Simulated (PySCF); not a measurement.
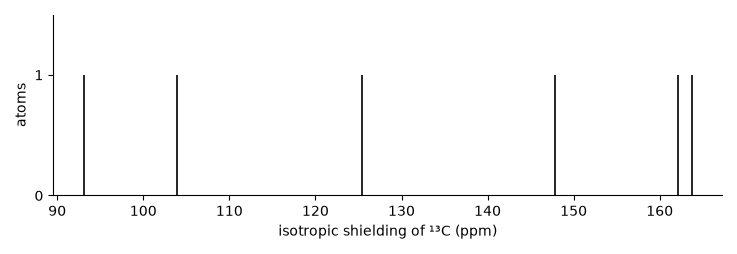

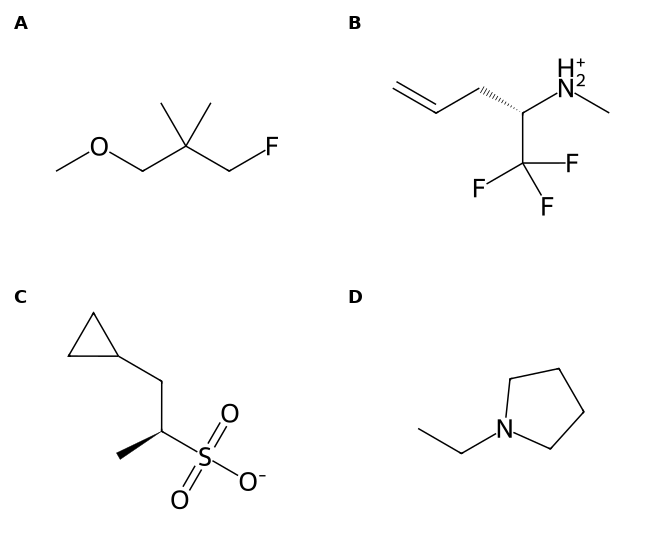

The sticks are computed shieldings of one of the molecules, for one fixed geometry (PBE0-D3(BJ)/def2-SVP) with near-equal lines merged to their mean. Low shielding means a high chemical shift. Method: GIAO PBE0/pcSseg-1 NMR shielding, non-relativistic, IEF-PCM chloroform (PySCF 2.14.0).

Which molecule gives this pattern?

Answer. A, `COCC(C)(C)CF`. Its 6 C atoms give lines at 93.1, 103.9, 125.4, 147.8, 162.1, 163.7 ppm.

Time and hardware: 4 timed runs behind this (PBE0/pcSseg-1 NMR shielding; inputs of 20 to 21 atoms) took 41 to 82 s of wall time each, on one thread (processor not recorded).
